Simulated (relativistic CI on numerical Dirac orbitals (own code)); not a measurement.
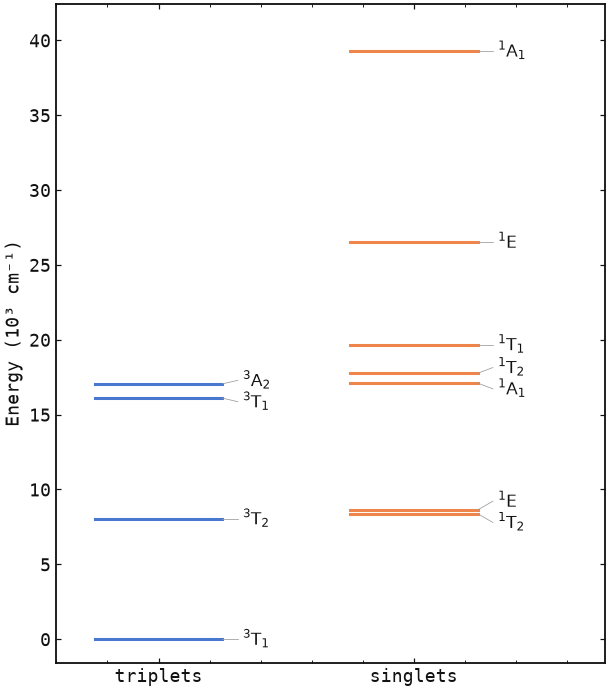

Terms of d² with B = 600 and C = 2,210 cm⁻¹ in a field of Oh symmetry with 10Dq = 9,000 cm⁻¹. Parametric ligand-field model of a d shell (Racah B and C, crystal field, no spin-orbit coupling), computed by exact diagonalisation.

Give the ground term and the d–d bands.

Answer. The ground term is ³T₁, with 0.1 electrons in the e pair. Lowest spin-allowed bands: ³T₂ at 8,050 cm⁻¹, ³T₁ at 16,100 cm⁻¹ and ³A₂ at 17,000 cm⁻¹. Lowest spin-forbidden terms: ¹T₂ at 8,380 cm⁻¹ and ¹E at 8,630 cm⁻¹.
